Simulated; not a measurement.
## Run report: CH12OSi4, molecular dynamics (part 1 of 2)

System: CH12OSi4.
Method: RKS PBE-D4/STO-3G.

The run did not end well. One setting was made poor on purpose. It belongs to a series of runs on one base structure; here: dynamics from the start.

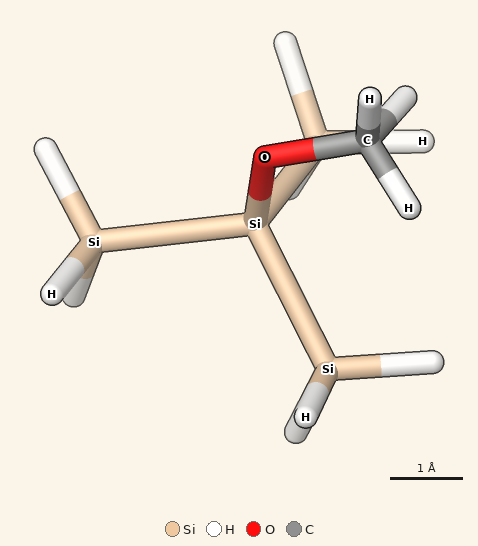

The starting structure (stick view, seen at a tilt).

**The input**
```yaml
crystal:
  periodic: [false, false, false]
  atoms:
    - { symbol: Si, position_ang: [0.001406, -0.032415, -0.178676] }
    - { symbol: Si, position_ang: [-0.142986, -0.051987, 2.09343] }
    - { symbol: H, position_ang: [-1.495296, -0.31853, 2.563169] }
    - { symbol: H, position_ang: [0.713659, -1.09812, 2.634297] }
    - { symbol: H, position_ang: [0.28662, 1.210406, 2.677546] }
    - { symbol: Si, position_ang: [2.163227, 0.079433, -0.841138] }
    - { symbol: H, position_ang: [2.895975, -1.075508, -0.343054] }
    - { symbol: H, position_ang: [2.282047, 0.084703, -2.291436] }
    - { symbol: H, position_ang: [2.820713, 1.27264, -0.329867] }
    - { symbol: O, position_ang: [-0.709017, 1.429496, -0.858939] }
    - { symbol: C, position_ang: [-2.135076, 1.492137, -0.516501] }
    - { symbol: H, position_ang: [-2.332942, 1.539162, 0.586559] }
    - { symbol: H, position_ang: [-2.541385, 2.425722, -0.9689] }
    - { symbol: H, position_ang: [-2.734572, 0.634255, -0.920121] }
    - { symbol: Si, position_ang: [-0.99792, -1.903299, -1.006287] }
    - { symbol: H, position_ang: [-2.299673, -2.152526, -0.401461] }
    - { symbol: H, position_ang: [-1.187983, -1.828964, -2.448409] }
    - { symbol: H, position_ang: [-0.166596, -3.068205, -0.734408] }
basis:
  gaussian: { orbitals: STO-3G }
hamiltonian:
  xc: pbe
  dispersion: d4
md:
  timestep: 4.0
  n_steps: 40
  ensemble: nve_milne
  temperature: 300.0
  initial_velocities: maxwell_boltzmann
  seed: 336533
```

Run on 1 thread of Intel Xeon @ 2.50GHz (Skylake/Cascade Lake), 189 GiB of memory available, shared host.

Launched with:
```bash
dft run input.yaml --threads 1 --pin off --max-ram 2048MiB --backend cpu --events-out ev --progress --plain --runs-dir out
```

**The program's output**
```
Engine: dft, x86_64-unknown-linux-gnu
Functional definition: PBE
  parameter kappa = 0.804
  parameter beta = 0.06672455060314922
  exchange = pbe_x(kappa = kappa, mu = beta*pi^2/3)
  correlation = pbe_c(beta = beta)
782 factors; integrals over basis functions are off by at most 1.3e-5 eV
mean field evaluation 1: about -34359.8200 eV, gradient 3.1e1 eV
mean field evaluation 2: about -34352.6174 eV, gradient 6.0e1 eV
mean field evaluation 4: about -34363.1741 eV, gradient 2.7e0 eV
mean field evaluation 8: about -34363.0772 eV, gradient 5.3e-2 eV
mean field -34363.07717754 eV, -1262.8197941442 hartree, gradient 5.3e-5 eV, S^2 0.000000; 0 other end points of the search recorded, 0 dependent functions left out
the calculation of the forces begins
reference -34363.07720831 eV, -1262.8197952753 hartree; 41, 41 occupied and 17, 17 virtual orbitals, 782 factors
md step     0: t =     0.00 fs  T =   300.0 K  F+E_penalty+E_count = -34363.61150749 eV  E_kin = 0.620448 eV  conserved = -34362.99105949 eV  (22 SCF iters)
these checks for a lower state are left out or cut short: starts, cluster_reference, orbital_swaps, neighbouring_geometries, increment
782 factors; integrals over basis functions are off by at most 1.9e-5 eV
mean field evaluation 16: about -34362.4975 eV, gradient 8.6e-2 eV
mean field -34362.36635778 eV, -1262.7936719999 hartree, gradient 1.3e-5 eV, S^2 0.000000; 0 other end points of the search recorded, 0 dependent functions left out
the calculation of the forces begins
reference -34362.36638837 eV, -1262.7936731240 hartree; 41, 41 occupied and 17, 17 virtual orbitals, 782 factors
md step     1: t =     4.00 fs  T =   236.1 K  F+E_penalty+E_count = -34362.90270243 eV  E_kin = 0.488203 eV  conserved = -34362.41449931 eV  (26 SCF iters, 7 dispersion substeps)
these checks for a lower state are left out or cut short: starts, cluster_reference, orbital_swaps, neighbouring_geometries, increment
782 factors; integrals over basis functions are off by at most 1.4e-5 eV
mean field -34357.39826407 eV, -1262.6110979236 hartree, gradient 8.6e-6 eV, S^2 0.000000; 0 other end points of the search recorded, 0 dependent functions left out
the calculation of the forces begins
reference -34357.39829446 eV, -1262.6110990405 hartree; 41, 41 occupied and 17, 17 virtual orbitals, 782 factors
md step     2: t =     8.00 fs  T =  1258.2 K  F+E_penalty+E_count = -34357.95320725 eV  E_kin = 2.602140 eV  conserved = -34355.35106748 eV  (26 SCF iters, 7 dispersion substeps)
these checks for a lower state are left out or cut short: starts, cluster_reference, orbital_swaps, neighbouring_geometries, increment
783 factors; integrals over basis functions are off by at most 1.9e-5 eV
mean field evaluation 32: about -34339.9990 eV, gradient 7.0e-2 eV
mean field -34339.86524243 eV, -1261.9667712628 hartree, gradient 2.1e-5 eV, S^2 0.000000; 0 other end points of the search recorded, 0 dependent functions left out
the calculation of the forces begins
reference -34339.86527562 eV, -1261.9667724824 hartree; 41, 41 occupied and 17, 17 virtual orbitals, 783 factors
md step     3: t =    12.00 fs  T = 55226.3 K  F+E_penalty+E_count = -34340.50635681 eV  E_kin = 114.216726 eV  conserved = -34226.28963114 eV  (42 SCF iters, 21 dispersion substeps)
these checks for a lower state are left out or cut short: starts, cluster_reference, orbital_swaps, neighbouring_geometries, increment
775 factors; integrals over basis functions are off by at most 2.2e-5 eV
mean field -34316.11502411 eV, -1261.0939668380 hartree, gradient 1.9e-5 eV, S^2 0.000000; 0 other end points of the search recorded, 0 dependent functions left out
the calculation of the forces begins
reference -34316.11506305 eV, -1261.0939682687 hartree; 41, 41 occupied and 17, 17 virtual orbitals, 775 factors
md step     4: t =    16.00 fs  T = 400153.8 K  F+E_penalty+E_count = -34316.74002023 eV  E_kin = 827.582033 eV  conserved = -33489.15798769 eV  (84 SCF iters, 105 dispersion substeps)
these checks for a lower state are left out or cut short: starts, cluster_reference, orbital_swaps, neighbouring_geometries, increment
760 factors; integrals over basis functions are off by at most 1.8e-5 eV
mean field evaluation 64: about -34271.4714 eV, gradient 4.3e-1 eV
mean field evaluation 96: about -34271.2728 eV, gradient 1.2e-2 eV
mean field evaluation 128: about -34271.2728 eV, gradient 7.6e-5 eV
mean field evaluation 160: about -34271.2728 eV, gradient 1.9e-5 eV
mean field evaluation 192: about -34271.2728 eV, gradient 3.2e-3 eV
mean field evaluation 224: about -34271.2728 eV, gradient 1.3e-2 eV
mean field evaluation 256: about -34271.2728 eV, gradient 1.9e-3 eV
mean field evaluation 288: about -34271.2728 eV, gradient 6.9e-3 eV
mean field evaluation 320: about -34271.2728 eV, gradient 9.6e-4 eV
mean field evaluation 352: about -34271.2728 eV, gradient 3.5e-3 eV
mean field evaluation 384: about -34271.2728 eV, gradient 1.9e-2 eV
mean field evaluation 416: about -34271.2728 eV, gradient 3.0e-3 eV
mean field evaluation 448: about -34271.2728 eV, gradient 1.2e-2 eV
mean field evaluation 480: about -34271.2728 eV, gradient 2.2e-3 eV
mean field evaluation 512: about -34271.2728 eV, gradient 9.9e-3 eV
mean field evaluation 544: about -34271.2728 eV, gradient 1.9e-3 eV
mean field evaluation 576: about -34271.2728 eV, gradient 8.8e-3 eV
mean field evaluation 608: about -34271.2728 eV, gradient 1.7e-3 eV
mean field evaluation 640: about -34271.2728 eV, gradient 8.0e-3 eV
mean field evaluation 672: about -34271.2728 eV, gradient 1.5e-3 eV
mean field evaluation 704: about -34271.2728 eV, gradient 4.4e-4 eV
```

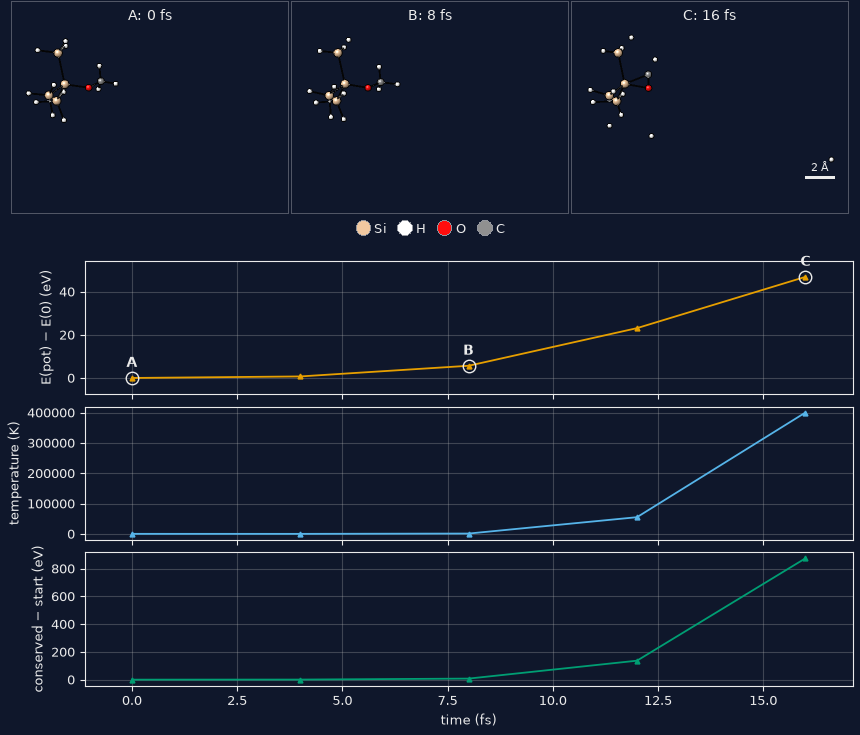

Frames of the molecular dynamics (ball-and-stick, seen at a tilt) above the curves, on which the letters mark them. The trajectory kept here has 5 frames over 16 fs. The temperature starts at 300 K, ranges from 236 to 400154 K and averages 152213 K over the second half. The potential energy ends 46.871 eV above its first value. The conserved quantity stays within 870 eV. After an unweighted best fit of the last frame on the first, the root-mean-square displacement is 3.01 Å, and H13 has moved furthest (11.42 Å).

Run time: the PBE-D4/STO-3G dynamics run behind this (18 atoms in its input) was stopped at its time limit after 33 min of wall time on one thread of Intel Xeon at 2.5 GHz (Skylake/Cascade Lake). The machine was shared with other jobs. The program was a development build.
